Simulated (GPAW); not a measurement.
## A C8 chain between two W chains: relaxation, then transmission at several levels

Aim: the conductance of a C8 chain between two W chains after relaxation, and whether geometry, basis or functional moves it most.

Calculated with GPAW 26.7.0; GPAW LCAO, PAW setups; relaxation of the junction within the symmetry of its start, lead ends held, in the first sound run; inputs show where later runs differ.

**1. The starting structure**

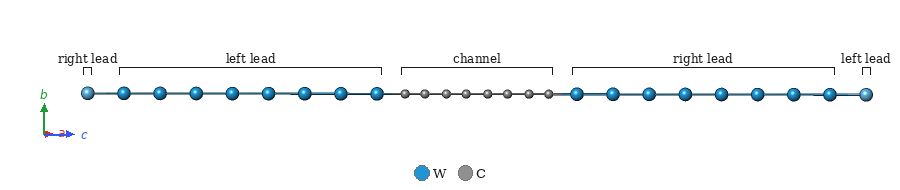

Start, viewed from the side, with the c axis across the page; tungsten blue, carbon grey. Some periodic images of atoms are drawn too.

The cell holds 24 atoms: 16 W and 8 C. Its edges and angles: a = 9.000 Å, b = 9.000 Å, c = 46.186 Å, α = 90.0°, β = 90.0°, γ = 90.0°. Regions: left lead, 8 atoms (8 W); channel, 8 atoms (8 C); right lead, 8 atoms (8 W). Vacuum lies along a and b. The structure is stacked along c, and the current runs across the ab planes.

**2. Relaxing the atoms**

Transmission follows bond lengths closely, so the atoms between the held lead ends are relaxed first, within whatever symmetry the start has.

Contents of run.py:

```python
import json
from ase import Atoms
from ase.constraints import FixAtoms
from ase.optimize import BFGS
from gpaw import GPAW, FermiDirac

device = Atoms(
    ['W', 'W', 'W', 'W', 'W', 'W', 'W', 'W', 'C', 'C', 'C', 'C', 'C', 'C', 'C', 'C', 'W', 'W', 'W', 'W', 'W', 'W', 'W', 'W'],
    positions=[
        [4.50000, 4.50000, 1.12500],
        [4.50000, 4.50000, 3.37500],
        [4.50000, 4.50000, 5.62500],
        [4.50000, 4.50000, 7.87500],
        [4.50000, 4.50000, 10.12500],
        [4.50000, 4.50000, 12.37500],
        [4.50000, 4.50000, 14.62500],
        [4.50000, 4.50000, 16.87500],
        [4.50000, 4.50000, 18.62290],
        [4.50000, 4.50000, 19.85290],
        [4.50000, 4.50000, 21.19290],
        [4.50000, 4.50000, 22.42290],
        [4.50000, 4.50000, 23.76290],
        [4.50000, 4.50000, 24.99290],
        [4.50000, 4.50000, 26.33290],
        [4.50000, 4.50000, 27.56290],
        [4.50000, 4.50000, 29.31080],
        [4.50000, 4.50000, 31.56080],
        [4.50000, 4.50000, 33.81080],
        [4.50000, 4.50000, 36.06080],
        [4.50000, 4.50000, 38.31080],
        [4.50000, 4.50000, 40.56080],
        [4.50000, 4.50000, 42.81080],
        [4.50000, 4.50000, 45.06080]],
    cell=[[9.0, 0.0, 0.0], [0.0, 9.0, 0.0], [0.0, 0.0, 46.1858]],
    pbc=True)

device.set_constraint(FixAtoms([0, 1, 2, 3, 4, 5, 6, 17, 18, 19, 20, 21, 22, 23]))
device.calc = GPAW(mode='lcao', basis='dzp', xc='PBE', h=0.18,
                   kpts={'size': (1, 1, 2), 'gamma': True},
                   symmetry={'tolerance': 1e-3, 'extra_ids': [1, 1, 1, 1, 1, 1, 1, 0, 0, 0, 0, 0, 0, 0, 0, 0, 0, 1, 1, 1, 1, 1, 1, 1]},
                   occupations=FermiDirac(0.1), maxiter=250,
                   mixer=dict(beta=0.1, nmaxold=8, weight=100.0),
                   convergence=dict(density=0.0001), txt='relax.txt')
path = []
opt = BFGS(device, maxstep=0.15)
opt.attach(lambda: path.append((device.get_potential_energy(), device.positions.tolist(), device.get_forces().tolist())))
relaxed = bool(opt.run(fmax=0.05, steps=50))
json.dump(dict(relaxed=relaxed, path=path, positions=device.positions.tolist(), moments=device.get_magnetic_moments().tolist(),
               forces=device.get_forces(apply_constraint=False).tolist()), open('result.json', 'w'))
```

Run with:

```bash
> OMP_NUM_THREADS=1 OPENBLAS_NUM_THREADS=1 python run.py
```

Log:

```text
Step          Energy          fmax
BFGS:    0     -144.941480        7.221459
BFGS:    1     -145.103766       10.916535
BFGS:    2     -146.244639        1.159782
BFGS:    3     -146.247175        1.010777
BFGS:    4     -146.253126        0.393964
BFGS:    5     -146.254208        0.156272
BFGS:    6     -146.254652        0.055000
BFGS:    7     -146.254659        0.062482
BFGS:    8     -146.254679        0.027192
```

It took 26 min on 1 thread of Arm Neoverse V1, shared host; peak memory 2.2 GiB.

Step by step:

| step | energy less that of the first step (eV) | largest force (eV/Å) |
| --- | --- | --- |
| 1 | 0.0000 | 7.2215 |
| 2 | -0.1572 | 10.9165 |
| 3 | -1.3302 | 1.1598 |
| 4 | -1.3324 | 1.0108 |
| 5 | -1.3385 | 0.3940 |
| 6 | -1.3409 | 0.1563 |
| 7 | -1.3411 | 0.0550 |
| 8 | -1.3413 | 0.0625 |
| 9 | -1.3412 | 0.0272 |

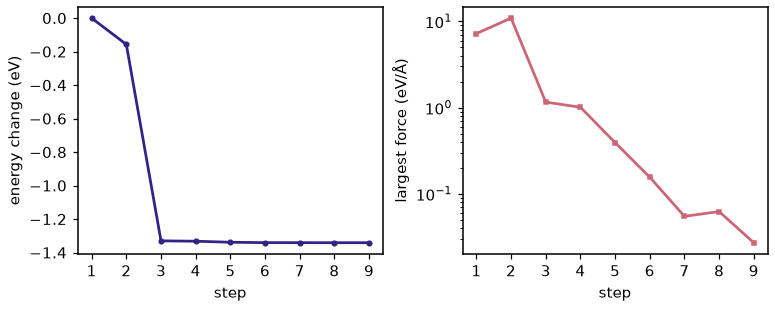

Energy and largest force along the relaxation.

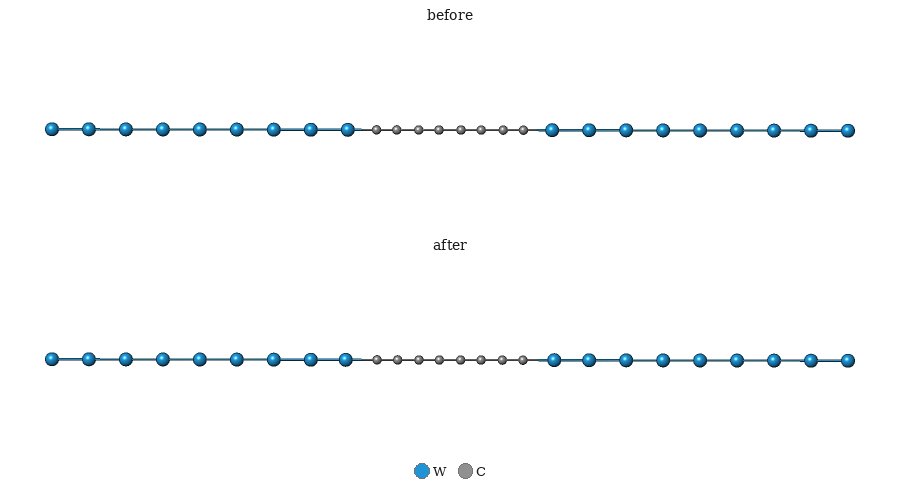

Before and after, at one scale.

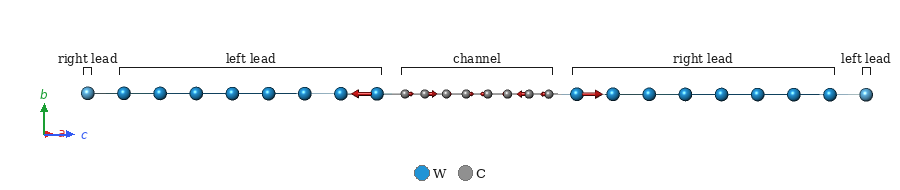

Displacements in the relaxation, exaggerated; the longest in the cell stands for 0.13 Å. Some periodic images of atoms are drawn too.

The atoms that moved most (Å):

| atom | dx | dy | dz | length |
| --- | --- | --- | --- | --- |
| W8 | 0.000 | 0.000 | -0.126 | 0.126 |
| W17 | 0.000 | 0.000 | 0.126 | 0.126 |
| C15 | 0.000 | 0.000 | -0.055 | 0.055 |
| C10 | 0.000 | 0.000 | 0.055 | 0.055 |
| C9 | 0.000 | 0.000 | 0.031 | 0.031 |
| C16 | 0.000 | 0.000 | -0.031 | 0.031 |
| C13 | 0.000 | 0.000 | -0.025 | 0.025 |
| C12 | 0.000 | 0.000 | 0.025 | 0.025 |

The relaxed structure:

```cif
data_structure
_symmetry_space_group_name_H-M 'P 1'
_symmetry_Int_Tables_number 1
_cell_length_a 9.0000
_cell_length_b 9.0000
_cell_length_c 46.1858
_cell_angle_alpha 90.000
_cell_angle_beta 90.000
_cell_angle_gamma 90.000
_cell_volume 3741.05
loop_
_atom_site_label
_atom_site_type_symbol
_atom_site_fract_x
_atom_site_fract_y
_atom_site_fract_z
_atom_site_occupancy
W1 W 0.50000 0.50000 0.02436 1
W2 W 0.50000 0.50000 0.07307 1
W3 W 0.50000 0.50000 0.12179 1
W4 W 0.50000 0.50000 0.17051 1
W5 W 0.50000 0.50000 0.21922 1
W6 W 0.50000 0.50000 0.26794 1
W7 W 0.50000 0.50000 0.31666 1
W8 W 0.50000 0.50000 0.36265 1
C9 C 0.50000 0.50000 0.40388 1
C10 C 0.50000 0.50000 0.43104 1
C11 C 0.50000 0.50000 0.45907 1
C12 C 0.50000 0.50000 0.48603 1
C13 C 0.50000 0.50000 0.51397 1
C14 C 0.50000 0.50000 0.54093 1
C15 C 0.50000 0.50000 0.56896 1
C16 C 0.50000 0.50000 0.59612 1
W17 W 0.50000 0.50000 0.63735 1
W18 W 0.50000 0.50000 0.68334 1
W19 W 0.50000 0.50000 0.73206 1
W20 W 0.50000 0.50000 0.78078 1
W21 W 0.50000 0.50000 0.82949 1
W22 W 0.50000 0.50000 0.87821 1
W23 W 0.50000 0.50000 0.92693 1
W24 W 0.50000 0.50000 0.97564 1
```

The relaxation lowered the energy of the cell by 1.34 eV (energies extrapolated to zero smearing; the optimiser's log prints free energies). The largest force left on a free atom is 0.027 eV/Å.

**3. Double-zeta polarised basis**

Localised orbitals split the wire into layers that couple to their neighbours alone, which is what the Green's function method needs; double zeta with polarisation is the usual level for numbers.

This step: GPAW LCAO, PAW setups; Landauer transmission from Green's functions with principal layers (ASE), zero bias (GPAW 26.7.0).

Contents of run.py:

```python
import json
import numpy as np
from ase import Atoms
from ase.transport.calculators import TransportCalculator
from gpaw import GPAW, FermiDirac
from gpaw.lcao.tools import get_lcao_hamiltonian
from scipy.linalg import eigh

# The junction with lead layers at both ends, along the third cell vector
device = Atoms(
    ['W', 'W', 'W', 'W', 'W', 'W', 'W', 'W', 'C', 'C', 'C', 'C', 'C', 'C', 'C', 'C', 'W', 'W', 'W', 'W', 'W', 'W', 'W', 'W'],
    positions=[
        [4.50000, 4.50000, 1.12500],
        [4.50000, 4.50000, 3.37500],
        [4.50000, 4.50000, 5.62500],
        [4.50000, 4.50000, 7.87500],
        [4.50000, 4.50000, 10.12500],
        [4.50000, 4.50000, 12.37500],
        [4.50000, 4.50000, 14.62500],
        [4.50000, 4.50000, 16.74944],
        [4.50000, 4.50000, 18.65355],
        [4.50000, 4.50000, 19.90793],
        [4.50000, 4.50000, 21.20257],
        [4.50000, 4.50000, 22.44752],
        [4.50000, 4.50000, 23.73828],
        [4.50000, 4.50000, 24.98323],
        [4.50000, 4.50000, 26.27787],
        [4.50000, 4.50000, 27.53225],
        [4.50000, 4.50000, 29.43636],
        [4.50000, 4.50000, 31.56080],
        [4.50000, 4.50000, 33.81080],
        [4.50000, 4.50000, 36.06080],
        [4.50000, 4.50000, 38.31080],
        [4.50000, 4.50000, 40.56080],
        [4.50000, 4.50000, 42.81080],
        [4.50000, 4.50000, 45.06080]],
    cell=[[9.0, 0.0, 0.0], [0.0, 9.0, 0.0], [0.0, 0.0, 46.1858]],
    pbc=True)

# One principal layer of the lead: the first 5 atoms of the device
lead = Atoms(
    ['W', 'W', 'W', 'W', 'W'],
    positions=[
        [4.50000, 4.50000, 1.12500],
        [4.50000, 4.50000, 3.37500],
        [4.50000, 4.50000, 5.62500],
        [4.50000, 4.50000, 7.87500],
        [4.50000, 4.50000, 10.12500]],
    cell=[[9.0, 0.0, 0.0], [0.0, 9.0, 0.0], [0.0, 0.0, 11.25]],
    pbc=True)

settings = dict(mode='lcao', basis='dzp', xc='PBE', h=0.2,
                occupations=FermiDirac(0.1), maxiter=250,
                mixer=dict(beta=0.1, nmaxold=8, weight=100.0),
                convergence=dict(density=0.0001))
energies = np.arange(-2, 2 + 1e-9, 0.025)
eta = 0.0001
n1, n2 = 1, 1
# k and -k transmit alike, so half of the mesh across the current serves
mesh = [(i, j) for i in range(n1) for j in range(n2) if (i, j) <= (-i % n1, -j % n2)]
weights = np.array([1 if (i, j) == (-i % n1, -j % n2) else 2 for i, j in mesh]) / (n1 * n2)

# [... helper functions left out ...]
fermi_lead = ground_state(lead, (1, 1, 10), 'lead.txt')
fermi_device = ground_state(device, (1, 1, 2), 'device.txt')
# [... loop over the mesh left out, but for ...]
        # Shift the lead onto the potential of the device's first layer
        shift = ((H[:, 0, 0] - H0[:, 0, 0]) / S0[0, 0]).real.mean()
# [...]
kT = 8.617333e-5 * 300
bias = [0.1, 0.2, 0.5, 1.0, 1.5, 2.0]
# [... integrals and printing left out ...]
```

Log:

```text
basis functions: device 568, principal layer 145
Fermi level: lead -2.6609 eV, device -2.9890 eV; lead shifted by -0.0287 eV
largest coupling past the next layer 7.88e-06 eV, largest misfit of the first layer 0.158 eV
  E-E_F (eV)   T (one spin)  [channel counts left out]
    -2.000    1.0473e+00
    -1.975    1.0599e+00
    -1.950    1.0741e+00
    -1.925    1.0900e+00
    -1.900    1.1078e+00
    -1.875    1.1277e+00
    -1.850    1.1497e+00
    -1.825    1.1742e+00
    -1.800    1.2013e+00
    -1.775    1.2311e+00
    -1.750    1.2640e+00
    -1.725    1.2997e+00
    -1.700    1.3399e+00
    -1.675    1.3825e+00
    -1.650    1.4287e+00
    -1.625    1.4782e+00
[...]
1.825    1.7087e-07
     1.850    1.7148e-07
     1.875    1.7208e-07
     1.900    1.7264e-07
     1.925    1.7318e-07
     1.950    1.7369e-07
     1.975    1.7416e-07
     2.000    1.7460e-07
conductance at 300 K: 0.77993 G0 a cell; thermopower -4.201 uV/K
current from the zero-bias T(E) at 0.1 V: 6.0447 uA
current from the zero-bias T(E) at 0.2 V: 12.101 uA
current from the zero-bias T(E) at 0.5 V: 30.467 uA
current from the zero-bias T(E) at 1.0 V: 63.065 uA
current from the zero-bias T(E) at 1.5 V: 102.45 uA
current from the zero-bias T(E) at 2.0 V: 155.32 uA
```

It took 5.9 min on 1 thread; peak memory 1.7 GiB.

Numbers from this step:

- conductance: 0.7799 G₀
- largest coupling past the next principal layer: 7.88e-6 eV
- largest misfit of the first principal layer: 0.1583 eV
- shift that aligns the lead: -0.02874 eV
- basis functions of the junction: 568
- basis functions of a principal layer: 145
- transmission at the Fermi level (one spin): 0.7793

One spin. Table of transmission, zone mean by energy, zero at the Fermi level:

| energy (eV) | transmission, zone mean |
| --- | --- |
| -2.0000 | 1.05 |
| -1.7500 | 1.26 |
| -1.5000 | 1.76 |
| -1.3250 | 2.00 |
| -1.2500 | 1.91 |
| -1.0000 | 1.19 |
| -0.7500 | 0.777 |
| -0.5000 | 0.661 |
| -0.2500 | 0.687 |
| 0.0000 | 0.779 |
| 0.2500 | 0.912 |
| 0.5000 | 1.14 |
| 0.7500 | 1.54 |
| 1.0000 | 1.96 |
| 1.0750 | 2.00 |
| 1.2500 | 1.84 |
| 1.5000 | 1.41 |
| 1.7500 | 1.7e-7 |
| 2.0000 | 1.7e-7 |

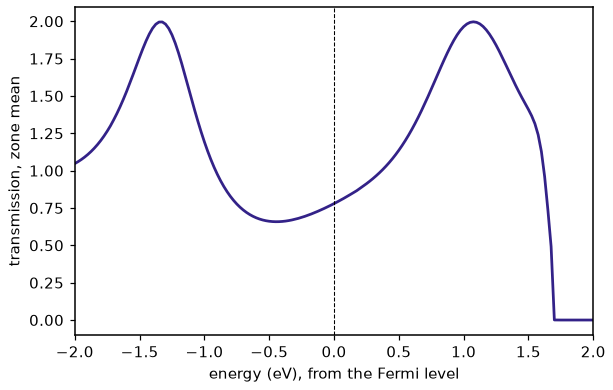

Transmission, zone mean, plotted against energy.

Not self-consistent under bias; the bias window is split evenly. The current through one cell, from the zero-bias transmission by bias:

| bias (V) | current through one cell, from the zero-bias transmission (μA) |
| --- | --- |
| 0.100 | 6.04 |
| 0.200 | 12.1 |
| 0.500 | 30.5 |
| 1.000 | 63.1 |
| 1.500 | 102 |
| 2.000 | 155 |

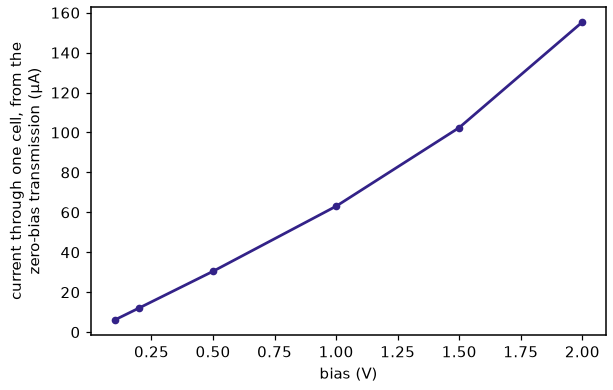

Current through one cell, from the zero-bias transmission, plotted against bias.

The transmission of the three most open eigenchannels by energy, zero at the Fermi level:

| energy (eV) | channel 1 | channel 2 | channel 3 |
| --- | --- | --- | --- |
| -2.0000 | 0.524 | 0.524 | 4.9e-7 |
| -1.7500 | 0.632 | 0.632 | 4.2e-7 |
| -1.5000 | 0.880 | 0.880 | 3.7e-7 |
| -1.2500 | 0.954 | 0.954 | 3.2e-7 |
| -1.0000 | 0.596 | 0.596 | 2.9e-7 |
| -0.7500 | 0.388 | 0.388 | 2.7e-7 |
| -0.5000 | 0.331 | 0.331 | 2.6e-7 |
| -0.2500 | 0.343 | 0.343 | 2.5e-7 |
| 0.0000 | 0.390 | 0.390 | 2.3e-7 |
| 0.2500 | 0.456 | 0.456 | 2.2e-7 |
| 0.5000 | 0.568 | 0.568 | 2.0e-7 |
| 0.7500 | 0.772 | 0.772 | 1.8e-7 |
| 1.0000 | 0.982 | 0.982 | 1.7e-7 |
| 1.2500 | 0.920 | 0.920 | 1.6e-7 |
| 1.5000 | 0.705 | 0.705 | 1.6e-7 |
| 1.7500 | 1.7e-7 | 1.3e-10 | 1.3e-10 |
| 2.0000 | 1.7e-7 | 1.8e-10 | 0 |

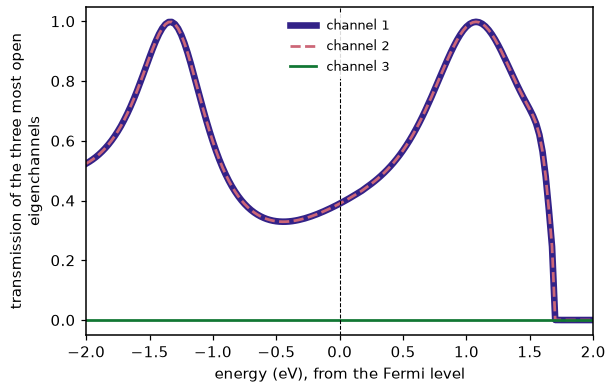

Transmission of the three most open eigenchannels against energy.

Couplings past the next layer reach 7.9e-6 eV, small enough to drop; the matrix elements of the cell's first layer differ from the bulk lead's by up to 0.16 eV. That layer keeps its own values in the calculation, and only beyond it is the lead taken as perfect. The Fermi levels of lead and junction count from different zeros of potential, one for each periodic cell; with both set to zero, the small remaining shift is what aligns them. Without spin-orbit coupling, which is large for these atoms, channel counts and T are those of the scalar-relativistic bands. By hand: G = 0.7799 × 77.48 μS = 60.4 μS, a resistance of 16.5 kΩ; at 0.1 V a linear junction would pass 6.04 μA, and the integral over the bias window gives 6.04 μA.

(Part 1 of 2 ends here.)

[Logs are printed without paths, hosts, clocks, repeated set-up lines and the standing remarks that a program may print on its own settings, such as how far it seeks lower states.]

[Hosts, paths, dates, database ids (printed as entryN), source tags and the programs' standing remarks are cut or masked in the printed files.]
